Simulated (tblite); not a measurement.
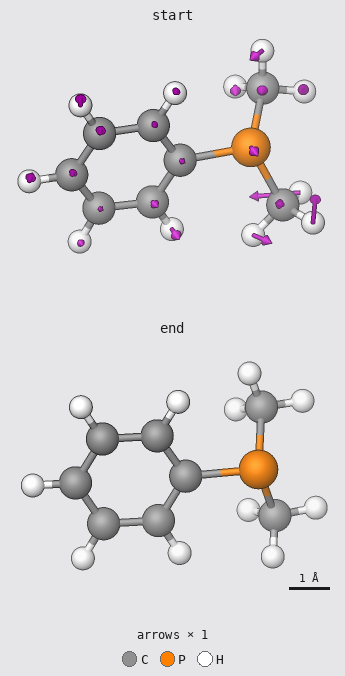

The structure of C₈H₁₁P before (top) and after (bottom) a relaxation, at one scale. The purple arrows give the displacements, at their true length.

A ball-and-stick model, seen at a tilt.

Method: GFN2-xTB geometry optimisation, gas phase in tblite. 

Question: Describe what moved and what it gained.

Answer: After 173 geometry steps the energy has fallen by 74.4 kJ/mol. An H atom moves most after the best rigid fit: 1.42 Å. Largest moves by element: H 1.42 Å, P 0.42 Å, C 0.40 Å. Some distances before and after: C–H 1.140 → 1.089 Å, C–H 1.116 → 1.089 Å, C–H 1.098 → 1.080 Å, C–C 1.390 → 1.381 Å. Bond angles that change, for instance: C–P–C 112.8° → 97.8°, C–P–C 107.2° → 96.9°, C–P–C 110.8° → 101.0°. Among other motions, torsion angles change about C–P by about 65°, C–P by about 25°.

The GFN2-xTB geometry optimisation behind this (20 atoms in its input) took 1.4 s of wall time on one thread of AMD EPYC 7R13, with a peak memory of 0.18 GiB. The host was shared, so the time is rough.
